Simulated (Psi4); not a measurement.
**Single-point calculation of SiO (part 1 of 2)**

System: SiO, SMILES O=[Si].
Method: CCSD(T)/aug-cc-pVDZ, RHF (Psi4 1.11).

The geometry comes from this level: PBE0-D4/def2-TZVP.

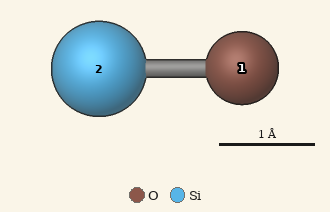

*The input geometry (ball-and-stick view, seen on its broad side; atoms are numbered from 1 in the order of the input).*

Bond lengths as drawn: O–Si 1.51 Å.

The input (input.inp)
```
memory 1600 mb

molecule system {
  0 1
  O     -0.640700     0.231500    -0.324000
  Si     0.640700    -0.231500     0.324000
  units angstrom
  symmetry c1
}

set {
  basis aug-cc-pVDZ
  scf_type pk
  num_frozen_docc 6
  basis_guess true
}

energy_value = energy('ccsd(t)')
```

Launch command:
```bash
psi4 -i input.inp -o input.out -n 1
```

Log
```
Psi4 1.11 release

  //>>>>>>>>>>>>>>>>>>>>>>>>>>>>>>>>>>>//
  //      Guess SCF, pcseg-0 Basis     //
  //<<<<<<<<<<<<<<<<<<<<<<<<<<<<<<<<<<<//

   => Loading Basis Set <=

    Name: PCSEG-0
    Role: ORBITAL
    Keyword: BASIS

         ---------------------------------------------------------
                           SCF Castup computation
         ---------------------------------------------------------
                                   SCF
                              RHF Reference
                        1 Threads,   1525 MiB Core
         ---------------------------------------------------------

  ==> Geometry <==

    Molecular point group: c1
    Full point group: C_inf_v

    Geometry (in Angstrom), charge = 0, multiplicity = 1:

       Center              X                  Y                   Z               Mass
    ------------   -----------------  -----------------  -----------------  -----------------
         O           -0.000000000000    -0.000000000000    -0.959922532603    15.994914619570
         SI           0.000000000000     0.000000000000     0.548805063751    27.976926534650

  Running in c1 symmetry.

  Rotational constants: A = ************  B =      0.72773  C =      0.72773 [cm^-1]
  Rotational constants: A = ************  B =  21816.65947  C =  21816.65947 [MHz]
  Nuclear repulsion =   39.283332351226669

  Charge       = 0
  Multiplicity = 1
  Electrons    = 22
  Nalpha       = 11
  Nbeta        = 11

  ==> Algorithm <==

  SCF Algorithm Type is PK.
  DIIS enabled.
  MOM disabled.
  Fractional occupation disabled.
  Guess Type is SAD.
  Energy threshold   = 1.00e-08
  Density threshold  = 1.00e-08
  Integral threshold = 1.00e-12

  ==> Primary Basis <==

  Basis Set: PCSEG-0
    Blend: PCSEG-0
    Number of shells: 12
    Number of basis functions: 22
    Number of Cartesian functions: 22
    Spherical Harmonics?: true
    Max angular momentum: 1

  ==> Integral Setup <==

  Using in-core PK algorithm.
   Calculation information:
      Number of atoms:                   2
      Number of AO shells:              12
      Number of primitives:             24
      Number of atomic orbitals:        22
      Number of basis functions:        22

      Integral cutoff                 1.00e-12
      Number of threads:                 1

  Performing in-core PK
  Using 64262 doubles for integral storage.
  We computed 3003 shell quartets total.
  Whereas there are 3081 unique shell quartets.

  ==> DiskJK: Disk-Based J/K Matrices <==

    J tasked:                  Yes
    K tasked:                  Yes
    wK tasked:                  No
    Memory [MiB]:             1144
    Schwarz Cutoff:          1E-12

  Minimum eigenvalue in the overlap matrix is 7.0386973094E-02.
  Reciprocal condition number of the overlap matrix is 2.3388052720E-02.
    Using symmetric orthogonalization.

  ==> Pre-Iterations <==

  SCF Guess: Superposition of Atomic Densities via on-the-fly atomic UHF (no occupation information).

   -------------------------
    Irrep   Nso     Nmo
   -------------------------
     A         22      22
   -------------------------
    Total      22      22
   -------------------------

  ==> Iterations <==

                        Total Energy        Delta E     RMS |[F,P]|

   @RHF iter SAD:  -362.31910302082935   -3.62319e+02   0.00000e+00
   @RHF iter   1:  -363.05400240772349   -7.34899e-01   2.45605e-02 DIIS/ADIIS
   @RHF iter   2:  -362.99706348574159    5.69389e-02   3.11211e-02 DIIS/ADIIS
   @RHF iter   3:  -363.18798191380017   -1.90918e-01   7.95958e-04 DIIS/ADIIS
   @RHF iter   4:  -363.18818570146470   -2.03788e-04   4.32873e-04 DIIS/ADIIS
   @RHF iter   5:  -363.18822943308254   -4.37316e-05   7.11019e-05 DIIS
   @RHF iter   6:  -363.18823275136930   -3.31829e-06   2.17838e-05 DIIS
   @RHF iter   7:  -363.18823315787904   -4.06510e-07   4.30388e-06 DIIS
   @RHF iter   8:  -363.18823317033849   -1.24595e-08   3.42659e-07 DIIS
   @RHF iter   9:  -363.18823317041210   -7.36122e-11   7.05880e-08 DIIS
   @RHF iter  10:  -363.18823317041421   -2.10321e-12   3.60933e-09 DIIS
  Energy and wave function converged.

  ==> Post-Iterations <==

    Orbital Energies [Eh]
    ---------------------

    Doubly Occupied:

       1A    -68.779060     2A    -20.538960     3A     -6.101167
       4A     -4.303373     5A     -4.299842     6A     -4.299842
       7A     -1.281729     8A     -0.599761     9A     -0.473633
      10A     -0.473633    11A     -0.432238

    Virtual:

      12A      0.060057    13A      0.060057    14A      0.196128
      15A      0.361028    16A      0.817879    17A      0.817879
      18A      0.988908    19A      1.458077    20A      1.840506
      21A      1.840506    22A      2.009288

    Final Occupation by Irrep:
              A
    DOCC [    11 ]
    NA   [    11 ]
    NB   [    11 ]

  @RHF Final Energy:  -363.18823317041421

   => Energetics <=

    Nuclear Repulsion Energy =             39.2833323512266688
    One-Electron Energy =                -581.7766535447196929
    Two-Electron Energy =                 179.3050880230787243
    Total Energy =                       -363.1882331704142644

Computation Completed

  //>>>>>>>>>>>>>>>>>>>>>>>>>>>>>>>>>>>//
  //                SCF                //
  //<<<<<<<<<<<<<<<<<<<<<<<<<<<<<<<<<<<//

   => Loading Basis Set <=

    Name: AUG-CC-PVDZ
    Role: ORBITAL
    Keyword: BASIS

         ---------------------------------------------------------
                                   SCF
                              RHF Reference
                        1 Threads,   1525 MiB Core
         ---------------------------------------------------------

  ==> Geometry <==

    Molecular point group: c1
    Full point group: C_inf_v

    Geometry (in Angstrom), charge = 0, multiplicity = 1:

       Center              X                  Y                   Z               Mass
    ------------   -----------------  -----------------  -----------------  -----------------
         O           -0.000000000000    -0.000000000000    -0.959922532603    15.994914619570
         SI           0.000000000000     0.000000000000     0.548805063751    27.976926534650

  Running in c1 symmetry.

  Rotational constants: A = ************  B =      0.72773  C =      0.72773 [cm^-1]
  Rotational constants: A = ************  B =  21816.65947  C =  21816.65947 [MHz]
  Nuclear repulsion =   39.283332351226669

  Charge       = 0
  Multiplicity = 1
  Electrons    = 22
  Nalpha       = 11
  Nbeta        = 11

  ==> Algorithm <==

  SCF Algorithm Type is PK.
  DIIS enabled.
  MOM disabled.
  Fractional occupation disabled.
  Guess Type is SAD.
  Energy threshold   = 1.00e-08
  Density threshold  = 1.00e-08
  Integral threshold = 1.00e-12

  ==> Primary Basis <==

  Basis Set: AUG-CC-PVDZ
    Blend: AUG-CC-PVDZ
    Number of shells: 20
    Number of basis functions: 50
    Number of Cartesian functions: 54
    Spherical Harmonics?: true
    Max angular momentum: 2

  Computing basis projection from PCSEG-0 to AUG-CC-PVDZ

  ==> Integral Setup <==

  Using in-core PK algorithm.
   Calculation information:
      Number of atoms:                   2
      Number of AO shells:              20
      Number of primitives:             78
      Number of atomic orbitals:        54
      Number of basis functions:        50

      Integral cutoff                 1.00e-12
      Number of threads:                 1

  Performing in-core PK
  Using 1626900 doubles for integral storage.
  We computed 22155 shell quartets total.
  Whereas there are 22155 unique shell quartets.

  ==> DiskJK: Disk-Based J/K Matrices <==

    J tasked:                  Yes
    K tasked:                  Yes
    wK tasked:                  No
    Memory [MiB]:             1144
    Schwarz Cutoff:          1E-12

  Minimum eigenvalue in the overlap matrix is 1.5215527571E-03.
  Reciprocal condition number of the overlap matrix is 3.7078640809E-04.
    Using symmetric orthogonalization.

  ==> Pre-Iterations <==

  SCF Guess: Orbitals guess was supplied from a previous computation.

   -------------------------
    Irrep   Nso     Nmo
   -------------------------
     A         50      50
   -------------------------
    Total      50      50
   -------------------------

  ==> Iterations <==

                        Total Energy        Delta E     RMS |[F,P]|

   @RHF iter   0:  -363.71797405923945   -3.63718e+02   8.85114e-03
   @RHF iter   1:  -363.79779517137490   -7.98211e-02   1.47446e-03 DIIS/ADIIS
   @RHF iter   2:  -363.80162147679977   -3.82631e-03   6.51456e-04 DIIS/ADIIS
   @RHF iter   3:  -363.80208569297957   -4.64216e-04   3.64746e-04 DIIS/ADIIS
   @RHF iter   4:  -363.80225630947712   -1.70616e-04   5.72064e-05 DIIS
   @RHF iter   5:  -363.80226899774152   -1.26883e-05   1.52044e-05 DIIS
   @RHF iter   6:  -363.80226967533667   -6.77595e-07   3.57260e-06 DIIS
   @RHF iter   7:  -363.80226972388130   -4.85446e-08   5.64070e-07 DIIS
   @RHF iter   8:  -363.80226972478334   -9.02048e-10   1.12798e-07 DIIS
   @RHF iter   9:  -363.80226972480415   -2.08047e-11   9.96995e-09 DIIS
  Energy and wave function converged.

  ==> Post-Iterations <==

    Orbital Energies [Eh]
    ---------------------

    Doubly Occupied:

       1A    -68.836596     2A    -20.545605     3A     -6.183892
       4A     -4.285452     5A     -4.284895     6A     -4.284895
       7A     -1.272654     8A     -0.614721     9A     -0.476693
      10A     -0.476693    11A     -0.437421

    Virtual:

      12A      0.020919    13A      0.020919    14A      0.053141
      15A      0.069418    16A      0.095840    17A      0.095840
      18A      0.173497    19A      0.212364    20A      0.212364
      21A      0.240748    22A      0.263198    23A      0.263198
      24A      0.314832    25A      0.314832    26A      0.383578
      27A      0.396974    28A      0.552496    29A      0.552496
      30A      0.573991    31A      0.675164    32A      0.675164
      33A      0.772528    34A      0.772528    35A      0.808841
      36A      1.060772    37A      1.060772    38A      1.114103
      39A      1.282072    40A      1.282072    41A      1.422171
      42A      1.563527    43A      1.563527    44A      1.695020
      45A      2.947804    46A      3.629889    47A      3.629889
      48A      3.696295    49A      3.696295    50A      3.710625

    Final Occupation by Irrep:
              A
    DOCC [    11 ]
    NA   [    11 ]
    NB   [    11 ]

  @RHF Final Energy:  -363.80226972480415

   => Energetics <=

    Nuclear Repulsion Energy =             39.2833323512266688
    One-Electron Energy =                -582.7721720249513737
    Two-Electron Energy =                 179.6865699489205213
    Total Energy =                       -363.8022697248041482

Computation Completed

Properties will be evaluated at   0.000000,   0.000000,   0.000000 [a0]

Properties computed using the SCF density matrix
```

Run time: the Psi4 run behind this (2 atoms in its input) took 5.4 s of wall time on one thread of Intel Xeon Platinum 8488C (Sapphire Rapids). The host was shared with other jobs, which can slow a run.
